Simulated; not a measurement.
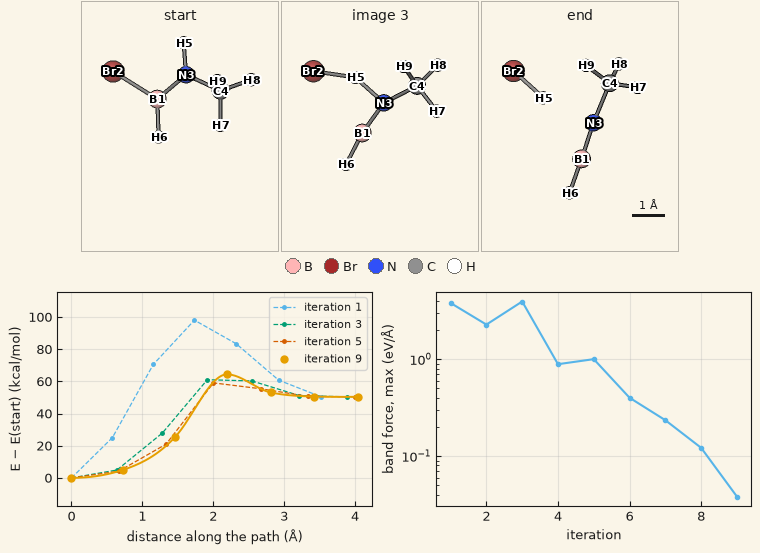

NEB run on CH5BBrN. Images are numbered from 0 (start) to 6 (end). The plot follows the band through its iterations. The picture is a ball-and-stick view, seen from a free direction.

The calculation used RKS PBE0-D4/def2-SVP. Run with 5 movable images; climbing image.

### How did the profile develop, and is the result final?

The run is converged, with reservations. The band converged in 9 iterations. The largest component of the band force went from 3.8 to 0.038 eV/Å. The climbing image converged on the top of the path. The largest force component is 0.40 eV/Å at the start and 0.46 eV/Å at the end; unless such forces sit on atoms held in place, that end is no minimum, and the barrier measured from it can be far off. The first iteration put the highest image at 98.1 kcal/mol. Forward barrier 64.4 kcal/mol, backward barrier 14.0 kcal/mol, with image 3 at the top; the reaction energy is +50.4 kcal/mol.

The run behind this (9 atoms in its input) took 1.7 min of wall time on 4 threads of Arm Neoverse V1. The command was `dft run in.yaml --threads 4 --pin off --events-out ev --progress --plain --max-ram 9574MiB`. The host was shared with other jobs. The program was a development build.
